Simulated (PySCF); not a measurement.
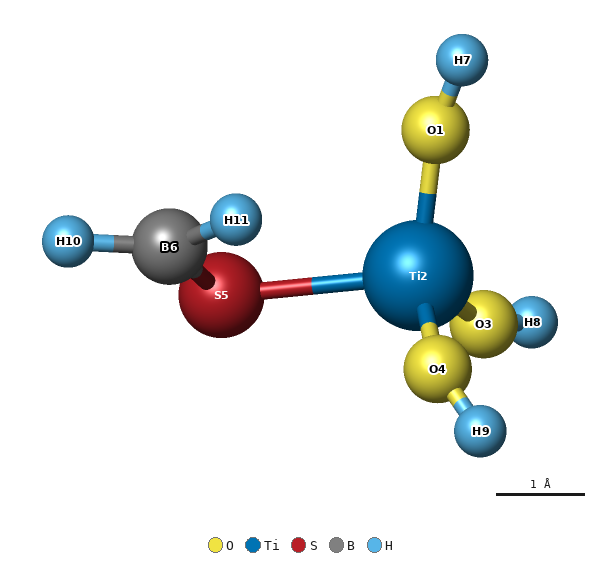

The input geometry (ball-and-stick view, seen at a tilt; atoms are numbered from 1 in the order of the input). Sticks mark near contacts.

**Geometry relaxation, with input and output: TiBH5SO3**

TiBH5SO3, computed with PBE0-D3(BJ)/def2-SVP geometry optimisation, gas phase (PySCF 2.14.0).

Output
```
step   0  E = -1500.35056598  max force = 0.040921
step   1  E = -1500.35785361  max force = 0.024515
step   2  E = -1500.36162401  max force = 0.003019
step   3  E = -1500.36219881  max force = 0.004187
step   4  E = -1500.36330153  max force = 0.008710
step   5  E = -1500.36398397  max force = 0.008702
step   6  E = -1500.36492405  max force = 0.004021
step   7  E = -1500.36555185  max force = 0.002224
step   8  E = -1500.36565229  max force = 0.001739
step   9  E = -1500.36573186  max force = 0.000992
step  10  E = -1500.36580403  max force = 0.000923
step  11  E = -1500.36583246  max force = 0.001056
step  12  E = -1500.36586667  max force = 0.000842
step  13  E = -1500.36590312  max force = 0.000848
step  14  E = -1500.36592350  max force = 0.000945
step  15  E = -1500.36594826  max force = 0.000562
step  16  E = -1500.36595629  max force = 0.000396
optimisation converged
```

Trajectory as extended XYZ (Å, eV, eV/Å), 17 frames, from step=0 to step=16
```
11
Properties=species:S:1:pos:R:3:forces:R:3 step=0 energy=-40826.61842
O     1.0940    1.0877   -0.8914    1.7656   1.1167  -0.7008
Ti   -0.3040    0.1318   -0.7016   -0.3547   0.0064   2.1042
O    -1.6590    0.7080   -1.5417   -1.5880   0.6234  -1.3805
O    -0.1365   -1.5655   -0.8374    0.4152  -1.9124  -0.5794
S    -0.9476    0.4811    1.5100   -0.7791   0.3817   0.2216
B     0.5052   -0.1972    2.2028   -0.0803   0.0349  -0.4653
H     1.9795    1.3277   -1.1696    0.0461  -0.0139   0.0704
H    -2.1696    1.2535   -2.1409   -0.0548   0.0972   0.0005
H    -0.3298   -2.3866   -1.2941   -0.0510  -0.0228   0.0554
H     0.6127   -0.2162    3.3692    0.1407  -0.0499   0.9538
H     1.3551   -0.6244    1.4947    0.5402  -0.2613  -0.2800
11
Properties=species:S:1:pos:R:3:forces:R:3 step=1 energy=-40826.81672
O     1.1497    1.1174   -0.9227   -1.2305  -0.5901   0.1886
Ti   -0.3267    0.1337   -0.6133    0.2236  -0.0769  -0.7423
O    -1.7164    0.7203   -1.5723    0.9458  -0.6159   0.6576
O    -0.0954   -1.6377   -0.8648    0.0342   1.2606   0.2586
S    -1.0178    0.5031    1.6107   -0.0904   0.0371  -0.1742
B     0.4774   -0.1814    2.2623    0.0726  -0.0336  -0.0518
H     2.0268    1.2759   -1.2723    0.0829  -0.1158  -0.0239
H    -2.1483    1.2891   -2.2109    0.0691   0.1217  -0.0225
H    -0.3153   -2.3938   -1.4110   -0.1239   0.0179  -0.0890
H     0.6184   -0.2171    3.4613    0.0310  -0.0157   0.0047
H     1.3477   -0.6092    1.5333   -0.0144   0.0106  -0.0060
11
Properties=species:S:1:pos:R:3:forces:R:3 step=2 energy=-40826.91932
O     1.1046    1.1004   -0.9011   -0.1514   0.0649  -0.0985
Ti   -0.3340    0.1341   -0.5855    0.1074  -0.0129   0.0816
O    -1.6804    0.6872   -1.5588    0.0080  -0.1553  -0.0433
O    -0.0864   -1.5964   -0.8337    0.1192   0.0353  -0.0183
S    -1.0418    0.5081    1.6154   -0.1100   0.0542   0.1539
B     0.4715   -0.1734    2.2337    0.0085  -0.0078  -0.0748
H     1.9843    1.2347   -1.2577    0.0307  -0.0893   0.0201
H    -2.0825    1.2613   -2.2136    0.0579   0.0744   0.0197
H    -0.3151   -2.3392   -1.3964   -0.0840   0.0349  -0.0260
H     0.6581   -0.2340    3.4259   -0.0068   0.0060  -0.0015
H     1.3221   -0.5825    1.4722    0.0205  -0.0045  -0.0129
11
Properties=species:S:1:pos:R:3:forces:R:3 step=3 energy=-40826.93496
O     1.0859    1.0991   -0.9012    0.0560   0.2055  -0.1127
Ti   -0.3378    0.1323   -0.5586    0.0510  -0.0053   0.2153
O    -1.6692    0.6654   -1.5538   -0.1731  -0.0735  -0.1318
O    -0.0757   -1.5876   -0.8253    0.1309  -0.1872  -0.0229
S    -1.0593    0.5106    1.6444   -0.0686   0.0322   0.0838
B     0.4703   -0.1666    2.2258   -0.0354   0.0191  -0.0438
H     1.9640    1.2120   -1.2697    0.0204  -0.0858   0.0261
H    -2.0468    1.2462   -2.2176    0.0605   0.0653   0.0257
H    -0.3188   -2.3142   -1.4035   -0.0764   0.0417  -0.0202
H     0.6758   -0.2353    3.4143    0.0243  -0.0087  -0.0069
H     1.3117   -0.5617    1.4453    0.0104  -0.0033  -0.0125
11
Properties=species:S:1:pos:R:3:forces:R:3 step=4 energy=-40826.96497
O     1.0388    1.1061   -0.8884    0.3015   0.4089  -0.1013
Ti   -0.3479    0.1242   -0.4747    0.0560  -0.0368   0.3155
O    -1.6430    0.5953   -1.5398   -0.4288   0.0350  -0.2034
O    -0.0364   -1.5772   -0.7844    0.1159  -0.4479   0.0174
S    -1.1225    0.5196    1.7243    0.0238  -0.0094   0.0051
B     0.4541   -0.1355    2.1868   -0.1118   0.0431  -0.0400
H     1.9161    1.1487   -1.2749    0.0027  -0.0811   0.0362
H    -1.9412    1.2031   -2.2203    0.0605   0.0476   0.0325
H    -0.3305   -2.2525   -1.4009   -0.0631   0.0547  -0.0262
H     0.7730   -0.2463    3.3464    0.0089   0.0025  -0.0197
H     1.2397   -0.4854    1.3261    0.0343  -0.0165  -0.0161
11
Properties=species:S:1:pos:R:3:forces:R:3 step=5 energy=-40826.98354
O     1.0101    1.1226   -0.8685    0.2903   0.4315  -0.0867
Ti   -0.3448    0.1091   -0.4081    0.0630  -0.0466   0.1651
O    -1.6278    0.5307   -1.5165   -0.4475   0.0437  -0.1691
O     0.0056   -1.5855   -0.7459    0.0695  -0.4293   0.0614
S    -1.1764    0.5163    1.7780    0.0988  -0.0445  -0.1169
B     0.4361   -0.1079    2.1249   -0.1691   0.0752   0.1021
H     1.8917    1.0988   -1.2474    0.0067  -0.0699   0.0392
H    -1.8595    1.1775   -2.1873    0.0409   0.0394   0.0295
H    -0.3516   -2.2064   -1.3867   -0.0505   0.0516  -0.0395
H     0.8431   -0.2327    3.2539    0.0585  -0.0244  -0.0360
H     1.1738   -0.4223    1.2038    0.0392  -0.0266   0.0511
11
Properties=species:S:1:pos:R:3:forces:R:3 step=6 energy=-40827.00912
O     1.0134    1.1469   -0.8838    0.0387   0.2067  -0.0002
Ti   -0.3276    0.0992   -0.4149    0.0130  -0.0126  -0.0145
O    -1.6423    0.5090   -1.5077   -0.1684  -0.0562   0.0076
O     0.0245   -1.6060   -0.7504    0.0343  -0.1339   0.0932
S    -1.1808    0.5124    1.7664    0.0961  -0.0374  -0.1785
B     0.4297   -0.1000    2.1254   -0.0823   0.0307   0.0815
H     1.8995    1.0979   -1.2496    0.0275  -0.0651   0.0301
H    -1.8621    1.1820   -2.1565    0.0339   0.0521   0.0205
H    -0.3740   -2.1986   -1.3944   -0.0439   0.0334  -0.0392
H     0.8437   -0.2152    3.2520    0.0388  -0.0166  -0.0045
H     1.1763   -0.4274    1.2139    0.0123  -0.0010   0.0040
11
Properties=species:S:1:pos:R:3:forces:R:3 step=7 energy=-40827.02620
O     1.0111    1.1796   -0.8875   -0.1144  -0.0091  -0.0142
Ti   -0.3040    0.0772   -0.4234   -0.0424   0.0270  -0.0722
O    -1.6610    0.4629   -1.4895    0.0697  -0.0785   0.0417
O     0.0529   -1.6400   -0.7482   -0.0147   0.0996   0.0504
S    -1.1980    0.4954    1.7316    0.0437  -0.0216  -0.0765
B     0.4172   -0.0813    2.1028    0.0786  -0.0093   0.0280
H     1.9116    1.0758   -1.2060    0.0318  -0.0287   0.0282
H    -1.8505    1.1908   -2.0878    0.0002   0.0432   0.0136
H    -0.4178   -2.1750   -1.3961   -0.0075  -0.0095  -0.0205
H     0.8657   -0.1936    3.2162   -0.0367   0.0022   0.0214
H     1.1730   -0.3915    1.1881   -0.0082  -0.0152   0.0000
11
Properties=species:S:1:pos:R:3:forces:R:3 step=8 energy=-40827.02894
O     1.0094    1.1915   -0.9057   -0.0776  -0.0388  -0.0098
Ti   -0.3009    0.0826   -0.4433   -0.0590   0.0172  -0.0310
O    -1.6724    0.4659   -1.4904    0.0894  -0.0618   0.0075
O     0.0536   -1.6368   -0.7553   -0.0130   0.0809   0.0027
S    -1.1759    0.4997    1.7100    0.0027   0.0131  -0.0352
B     0.4283   -0.0895    2.1134    0.0877  -0.0575   0.0189
H     1.9129    1.0858   -1.2164    0.0129  -0.0197   0.0321
H    -1.8712    1.2000   -2.0788    0.0039   0.0276   0.0238
H    -0.4184   -2.1764   -1.3991    0.0046  -0.0043   0.0000
H     0.8349   -0.1952    3.2439   -0.0101   0.0076   0.0087
H     1.2000   -0.4273    1.2220   -0.0415   0.0358  -0.0177
11
Properties=species:S:1:pos:R:3:forces:R:3 step=9 energy=-40827.03110
O     1.0019    1.1925   -0.9045   -0.0251  -0.0120  -0.0295
Ti   -0.3050    0.0810   -0.4433   -0.0386   0.0041  -0.0092
O    -1.6732    0.4608   -1.4935    0.0353  -0.0258  -0.0227
O     0.0536   -1.6359   -0.7582   -0.0110   0.0401  -0.0037
S    -1.1751    0.4935    1.7099    0.0013   0.0032   0.0033
B     0.4330   -0.0911    2.1098    0.0510  -0.0195   0.0121
H     1.9094    1.0759   -1.2000    0.0078  -0.0090   0.0314
H    -1.8662    1.2064   -2.0697   -0.0018   0.0163   0.0211
H    -0.4226   -2.1707   -1.4032    0.0120  -0.0068   0.0044
H     0.8403   -0.1985    3.2399   -0.0066  -0.0006   0.0007
H     1.2039   -0.4136    1.2130   -0.0243   0.0100  -0.0079
11
Properties=species:S:1:pos:R:3:forces:R:3 step=10 energy=-40827.03307
O     0.9874    1.1990   -0.9063    0.0410   0.0213  -0.0439
Ti   -0.3145    0.0835   -0.4456   -0.0032  -0.0209   0.0292
O    -1.6774    0.4550   -1.5030   -0.0371   0.0269  -0.0455
O     0.0565   -1.6288   -0.7600   -0.0137  -0.0246  -0.0184
S    -1.1697    0.4885    1.7123    0.0110   0.0011   0.0475
B     0.4434   -0.0964    2.1019   -0.0347  -0.0002  -0.0117
H     1.9039    1.0634   -1.1648    0.0036   0.0080   0.0269
H    -1.8637    1.2221   -2.0532   -0.0117   0.0000   0.0087
H    -0.4215   -2.1628   -1.4047    0.0183  -0.0116   0.0025
H     0.8541   -0.2112    3.2298    0.0051   0.0011  -0.0061
H     1.2019   -0.4119    1.1940    0.0212  -0.0012   0.0107
11
Properties=species:S:1:pos:R:3:forces:R:3 step=11 energy=-40827.03384
O     0.9837    1.1963   -0.9023    0.0364   0.0214  -0.0543
Ti   -0.3234    0.0820   -0.4527    0.0183  -0.0165   0.0343
O    -1.6840    0.4627   -1.5100   -0.0336   0.0332  -0.0261
O     0.0488   -1.6286   -0.7718   -0.0091  -0.0206  -0.0118
S    -1.1644    0.4764    1.7127    0.0022  -0.0152   0.0395
B     0.4523   -0.1029    2.1010   -0.0438   0.0419  -0.0201
H     1.9058    1.0559   -1.1375    0.0008   0.0109   0.0247
H    -1.8718    1.2409   -2.0441   -0.0104  -0.0051   0.0040
H    -0.4211   -2.1664   -1.4191    0.0151  -0.0079   0.0053
H     0.8576   -0.2149    3.2310    0.0106  -0.0129  -0.0055
H     1.2166   -0.4012    1.1932    0.0134  -0.0291   0.0101
11
Properties=species:S:1:pos:R:3:forces:R:3 step=12 energy=-40827.03477
O     0.9802    1.1998   -0.9034    0.0112   0.0040  -0.0410
Ti   -0.3286    0.0845   -0.4572    0.0269  -0.0156   0.0238
O    -1.6901    0.4693   -1.5135   -0.0099   0.0289   0.0047
O     0.0476   -1.6252   -0.7769   -0.0144  -0.0077  -0.0113
S    -1.1601    0.4727    1.7147    0.0013  -0.0109   0.0176
B     0.4572   -0.1094    2.0954   -0.0433   0.0287  -0.0161
H     1.9082    1.0559   -1.1119    0.0026   0.0120   0.0204
H    -1.8810    1.2569   -2.0325   -0.0103  -0.0069  -0.0024
H    -0.4160   -2.1683   -1.4241    0.0097  -0.0057   0.0012
H     0.8662   -0.2220    3.2241    0.0116  -0.0097  -0.0031
H     1.2164   -0.4140    1.1857    0.0146  -0.0172   0.0061
11
Properties=species:S:1:pos:R:3:forces:R:3 step=13 energy=-40827.03576
O     0.9788    1.2026   -0.9035   -0.0302  -0.0214  -0.0213
Ti   -0.3340    0.0867   -0.4634    0.0283  -0.0066   0.0021
O    -1.6987    0.4854   -1.5125    0.0314   0.0109   0.0436
O     0.0420   -1.6220   -0.7890   -0.0155   0.0172  -0.0058
S    -1.1551    0.4640    1.7170   -0.0079  -0.0018  -0.0149
B     0.4630   -0.1199    2.0867   -0.0110  -0.0026  -0.0028
H     1.9150    1.0604   -1.0721    0.0044   0.0091   0.0145
H    -1.8980    1.2834   -2.0123   -0.0068  -0.0063  -0.0071
H    -0.4101   -2.1728   -1.4376   -0.0008   0.0012  -0.0029
H     0.8808   -0.2344    3.2120    0.0031  -0.0013   0.0012
H     1.2166   -0.4332    1.1751    0.0049   0.0014  -0.0067
11
Properties=species:S:1:pos:R:3:forces:R:3 step=14 energy=-40827.03631
O     0.9784    1.2041   -0.9042   -0.0373  -0.0283  -0.0094
Ti   -0.3348    0.0872   -0.4654    0.0180   0.0010  -0.0082
O    -1.7026    0.4969   -1.5062    0.0412   0.0023   0.0486
O     0.0373   -1.6207   -0.7994   -0.0095   0.0205  -0.0010
S    -1.1527    0.4559    1.7184   -0.0122   0.0014  -0.0256
B     0.4661   -0.1286    2.0793    0.0109  -0.0136   0.0093
H     1.9197    1.0657   -1.0456    0.0043   0.0082   0.0097
H    -1.9081    1.3004   -1.9943   -0.0053  -0.0049  -0.0087
H    -0.4107   -2.1728   -1.4495   -0.0064   0.0045  -0.0046
H     0.8909   -0.2448    3.2020   -0.0006   0.0001   0.0019
H     1.2167   -0.4432    1.1652   -0.0033   0.0088  -0.0119
11
Properties=species:S:1:pos:R:3:forces:R:3 step=15 energy=-40827.03699
O     0.9790    1.2054   -0.9047   -0.0226  -0.0219   0.0025
Ti   -0.3336    0.0876   -0.4662   -0.0025   0.0143  -0.0100
O    -1.7060    0.5157   -1.4911    0.0283  -0.0029   0.0282
O     0.0280   -1.6184   -0.8169    0.0076   0.0037   0.0047
S    -1.1494    0.4411    1.7213   -0.0108   0.0025  -0.0194
B     0.4712   -0.1438    2.0681    0.0289  -0.0218   0.0142
H     1.9268    1.0781   -1.0070    0.0012   0.0065   0.0026
H    -1.9221    1.3245   -1.9656   -0.0023  -0.0040  -0.0070
H    -0.4176   -2.1688   -1.4699   -0.0125   0.0094  -0.0049
H     0.9077   -0.2682    3.1855   -0.0070   0.0028   0.0014
H     1.2163   -0.4531    1.1467   -0.0083   0.0116  -0.0124
11
Properties=species:S:1:pos:R:3:forces:R:3 step=16 energy=-40827.03721
O     0.9792    1.2069   -0.9049   -0.0040  -0.0119   0.0058
Ti   -0.3313    0.0880   -0.4643   -0.0148   0.0174  -0.0089
O    -1.7058    0.5222   -1.4820    0.0087   0.0000   0.0079
O     0.0241   -1.6172   -0.8242    0.0167  -0.0101   0.0066
S    -1.1479    0.4332    1.7237   -0.0030  -0.0016  -0.0078
B     0.4739   -0.1523    2.0635    0.0204  -0.0114   0.0110
H     1.9291    1.0863   -0.9943   -0.0001   0.0061  -0.0004
H    -1.9263    1.3311   -1.9542   -0.0016  -0.0032  -0.0050
H    -0.4263   -2.1621   -1.4785   -0.0119   0.0092  -0.0040
H     0.9143   -0.2829    3.1785   -0.0035  -0.0003  -0.0001
H     1.2171   -0.4529    1.1370   -0.0068   0.0057  -0.0050
```

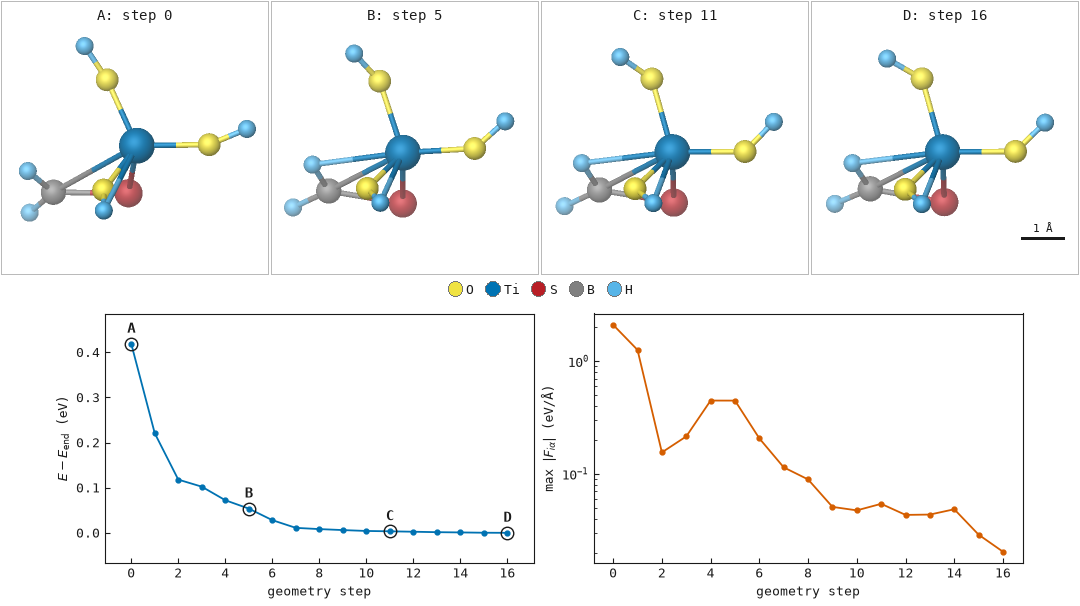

Frames of the relaxation (ball-and-stick view, seen at a tilt) above the curves, on which the letters mark them (steps are counted from 0).

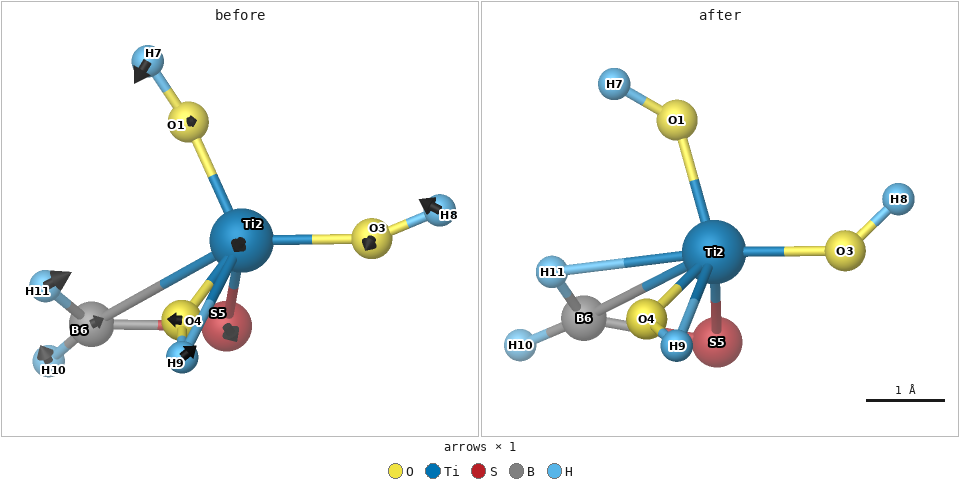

Before (left) and after (right) the relaxation, at one scale (ball-and-stick view, seen at a tilt). The black arrows give the displacements, at true length. The largest move after the best rigid fit is that of H11, 0.41 Å. Largest moves by element: H 0.41 Å, S 0.30 Å, Ti 0.23 Å, O 0.22 Å, B 0.18 Å. Among the contacts that change: Ti2–H11 2.854 → 2.292 Å, Ti2–B6 3.033 → 2.664 Å, Ti2–H9 2.587 → 2.470 Å, O1–Ti2 1.704 → 1.779 Å. Among the angles that change: Ti2–O3–H8 158.4° → 131.9°, Ti2–O1–H7 158.5° → 132.2°, Ti2–O4–H9 150.1° → 125.9°. Over 16 geometry steps the energy falls by 0.419 eV. Largest force component: 2.1 eV/Å at the start, 0.02 eV/Å at the end. (Atoms are counted from 1 in the order of the input.)

The run was set up as follows.

The input
```
{"job": {"xc": "PBE0", "basis": "def2-SVP", "d3": "d3bj", "grid": 2, "kind": "geom"}, "charge": 0, "multiplicity": 1}
O      1.094030     1.087660    -0.891355
Ti    -0.304029     0.131829    -0.701607
O     -1.659024     0.707987    -1.541698
O     -0.136456    -1.565456    -0.837347
S     -0.947593     0.481069     1.509960
B      0.505220    -0.197160     2.202780
H      1.979502     1.327717    -1.169598
H     -2.169644     1.253550    -2.140902
H     -0.329795    -2.386622    -1.294097
H      0.612700    -0.216188     3.369214
H      1.355089    -0.624387     1.494650
```

The first line tells a small driver script what to run in PySCF; the rest is the geometry in Å.

Command:
```bash
OMP_NUM_THREADS=1 python <driver script> task.json out
```

Results in brief

| quantity | value |
| --- | --- |
| outcome | converged |
| total energy | −1500.365956 hartree |
| dipole moment | 3.20 D |
| point group | C1 |
| hardware | 1 CPU thread, shared host |
| wall time | 5.5 min |
| peak memory | 0.64 GiB |

Hardware used: one thread of Arm Neoverse N1. The machine was shared with other jobs.
